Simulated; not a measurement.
**BBr2F (dibromofluoroborane): the electronic atomisation energy, rung by rung**

BBr2F has 4 atoms, charge 0, and is taken as a singlet. As SMILES, `FB(Br)Br`. The shape is that of a PBE0-D4/def2-TZVP optimisation.

Quantity: the electronic atomisation energy, in eV. The values are calculated. Electronic energies at fixed atoms, without zero-point motion or spin-orbit coupling.

```
            level                    kind  program  value (eV)  less CCSD(T)/cc-pVDZ  CPU time (all runs)
    SVWN5/cc-pVDZ                     LDA  unnamed       17.46                 +3.98                3.2 s
    B3LYP/cc-pVDZ           global hybrid  unnamed       14.27                 +0.79                  5 s
    BHLYP/cc-pVDZ           global hybrid  unnamed       13.62                 +0.14                5.3 s
CAM-B3LYP/cc-pVDZ  range-separated hybrid  unnamed       14.44                 +0.96                5.5 s
  RPA@PBE/cc-pVDZ                     RPA  unnamed       11.80                 -1.68                7.5 s
 RPA@PBE0/cc-pVDZ                     RPA  unnamed       12.93                 -0.55                7.5 s
      MP2/cc-pVDZ     perturbation theory  unnamed       14.32                 +0.84                2.5 s
  CCSD(T)/cc-pVDZ   coupled cluster or CI  unnamed       13.48                  0.00                  8 s
```

Differences are taken from CCSD(T)/cc-pVDZ for orientation; it has basis-set and higher-order errors of its own. All-electron rows without a relativistic Hamiltonian named are non-relativistic. The values span 11.80 to 17.46 eV. In the correlated wave-function rows the outer d shell of Br is correlated, in sets not made for it. Times are those of the runs behind each value, whatever else they computed, on shared processors: orders of magnitude only.

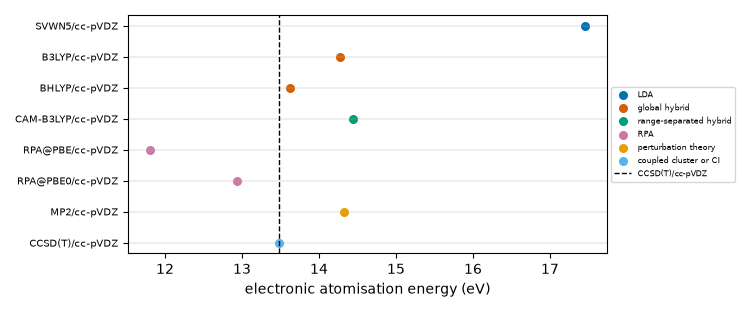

The values of the table, level by level.

Timing: 32 timed runs behind this took 0.04 to 7.5 s of wall time each (median 0.48 s), on one thread of AMD EPYC 9R45 (Zen 5). Launch command of the longest: `dft run job.yaml --threads 1 --pin off --max-ram 3480MiB --events-out events.jsonl --progress --plain --runs-dir runs`. The hosts were shared, and the program was a development build.
